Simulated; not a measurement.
C$_{2}$H$_{5}$BN$_{2}$: several calculations on one system

Part 1: Relaxation

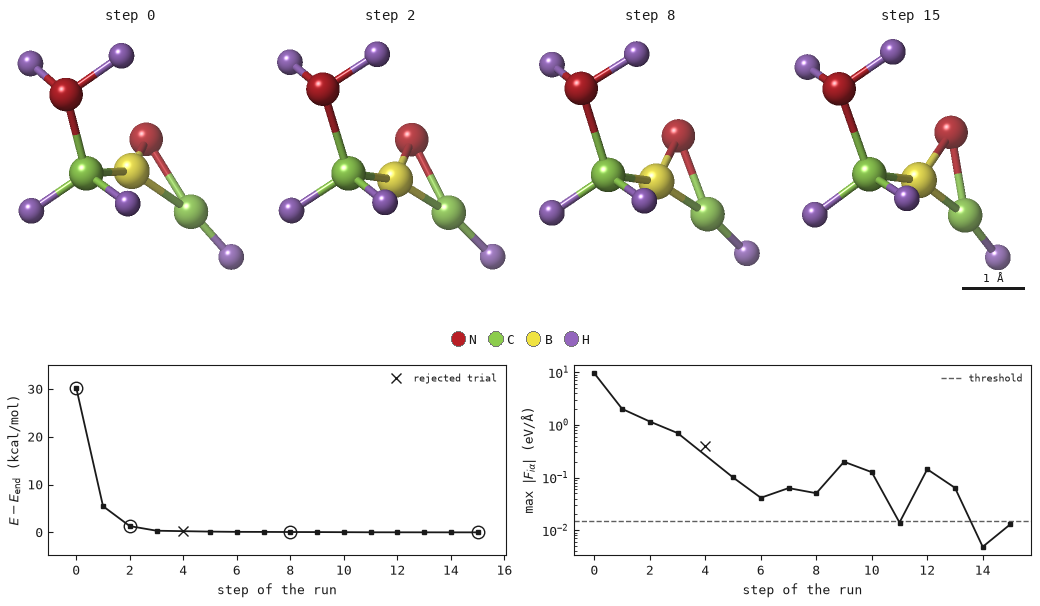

Frames of a relaxation of C2H5BN2, marked on the history of the run. Style: ball-and-stick. Shown from a free direction.

The run was meant to prepare an end point of a later path (inversion) calculation, from a guessed geometry; whether the relaxed structure still is that end point isn't judged here.

Computed with RKS B3LYP-D4/STO-3G. Settings: no spin polarisation; force threshold 0.015 eV/Å; at most 40 steps.

Describe the path.

After 14 accepted moves (15 points after the start) the energy has fallen by 30.2 kcal/mol. Largest force component: 9.5 eV/Å at the start, 0.013 eV/Å at the end. The line search rejected the trial step at point 4 of the run, counted from 0. The forces were under the threshold at step 11 (counted from 0), but the run went on from there. The largest move after the best rigid fit is that of an N atom, 0.51 Å. By element the largest moves are N 0.51 Å, H 0.49 Å, B 0.22 Å, C 0.11 Å. Near-neighbour distances that change, for instance: C–N 1.399 → 1.537 Å, B–C 1.540 → 1.444 Å, C–H 1.012 → 1.101 Å, C–N 1.430 → 1.374 Å. Among the angles between lasting bonds that change: N–C–H 152.1° → 131.7°, B–C–H 149.8° → 164.6°, C–B–C 148.7° → 159.7°. Among other motions, torsion angles change about B–C by about 30°. From step 0 to 2: an H atom moves most (0.22 Å), energy −28.9 kcal/mol. From step 2 to 8: an N atom moves most (0.19 Å), energy −1.24 kcal/mol. From step 8 to 15: an N atom moves most (0.25 Å), energy −0.07 kcal/mol.

```csv
step,"E − E(0), kcal/mol","largest force component, eV/Å",note
0,0.00,9.5295,
1,-24.76,2.0171,
2,-28.93,1.1601,
3,-29.89,0.7016,
4,-29.86,0.3958,rejected
5,-30.08,0.1006,
6,-30.13,0.0414,
7,-30.14,0.0632,
8,-30.17,0.0505,
9,-30.18,0.1999,
10,-30.20,0.1268,
11,-30.22,0.0140,
12,-30.23,0.1442,
13,-30.23,0.0640,
14,-30.24,0.0049,
15,-30.24,0.0130,
```

Limits of the set-up: STO-3G is a minimal basis, so the numbers are rough.

Part 2: Relaxation

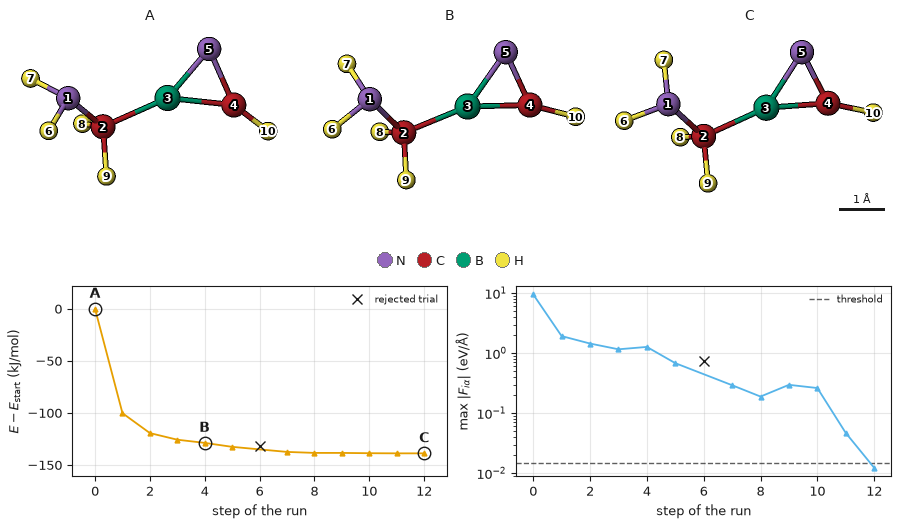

Frames of a relaxation of C2H5BN2, marked on the history of the run. A ball-and-stick model, seen at a tilt.

The run was meant to prepare an end point of a later path (inversion) calculation, from a guessed geometry; whether the relaxed structure still is that end point isn't judged here.

The calculation used RKS B3LYP-D4/STO-3G. (no spin polarisation; force threshold 0.015 eV/Å; at most 40 steps)

> Describe the path.

After 11 accepted moves (12 points after the start) the energy has fallen by 138.7 kJ/mol. Largest force component: 9.5 eV/Å at the start, 0.012 eV/Å at the end. The line search rejected the trial step at point 6 of the run, counted from 0. The largest move after the best rigid fit is that of H7, 0.91 Å. By element the largest moves are H 0.91 Å, N 0.24 Å, C 0.23 Å, B 0.22 Å. Some distances before and after: N1–C2 1.399 → 1.531 Å, B3–C4 1.540 → 1.442 Å, C4–H10 1.012 → 1.101 Å, C4–N5 1.430 → 1.374 Å. Bond angles that change, for instance: N5–C4–H10 152.1° → 131.8°, B3–C4–H10 149.8° → 164.5°, C2–B3–C4 148.7° → 158.6°. Among other motions, torsion angles change about N1–C2 by about 60°. The run took about 25 core-seconds on a shared host. From step 0 to 4: H7 moves most (0.50 Å), energy −128.7 kJ/mol. From step 4 to 12: H7 moves most (0.42 Å), energy −10.0 kJ/mol.

Limits of the set-up: STO-3G is a minimal basis, so the numbers are rough.

Part 3: Path

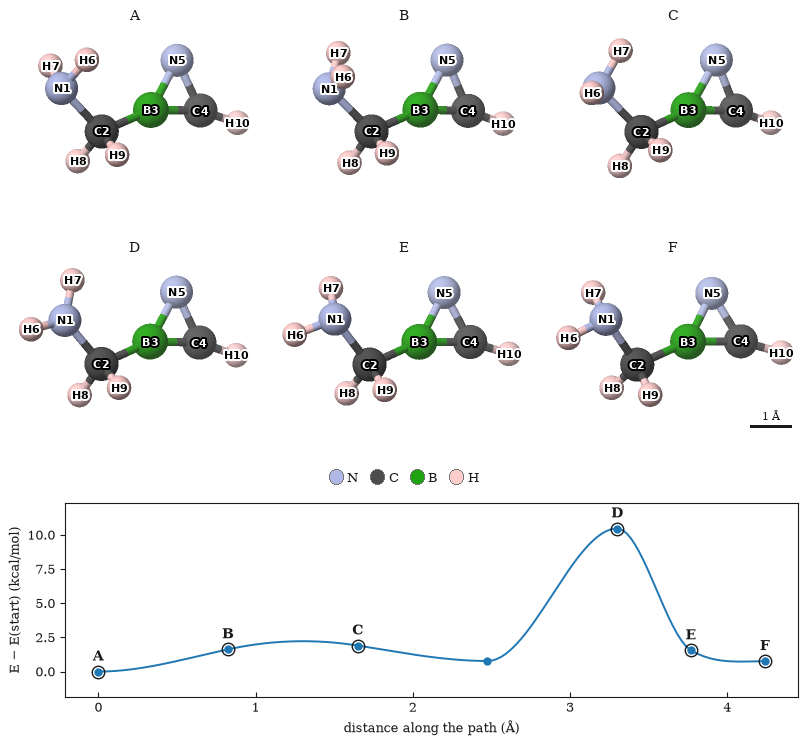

A nudged-elastic-band calculation for C2H5BN2. Images are numbered from 0 (start) to 6 (end). Frames A to F are images 0, 1, 2, 4, 5, 6. The picture is a ball-and-stick view, seen at a tilt.

Method: RKS B3LYP-D4/STO-3G. Set-up: 5 movable images; climbing image; force threshold 0.05 eV/Å; iteration limit 60; starting path through a guess of the saddle point.

**Read off the barrier and say what moves.**

The path has more than one stage, and so few images may leave a stage unresolved. No bond forms or breaks between the ends. Bond angles that change up to the highest image, for instance: H6–N1–H7 100.8° → 118.3°, C2–N1–H6 104.0° → 120.8°. The energy climbs by 10.5 kcal/mol to image 4 and then falls by 9.7 kcal/mol, so the end point sits at +0.8 kcal/mol. The profile has 2 maxima (images 2, 4) with a dip at image 3 (+0.8 kcal/mol), so the process runs in steps. The band converged in 19 iterations. The largest component of the band force went from 21 to 0.017 eV/Å. The climbing image converged on the top of the path. Its vibrational analysis gives one imaginary mode (736i cm⁻¹), as a transition state must have.

Limits of the set-up: STO-3G is a minimal basis, so the numbers are rough.

The run took of the order of 2.7 core-minutes on a shared host.
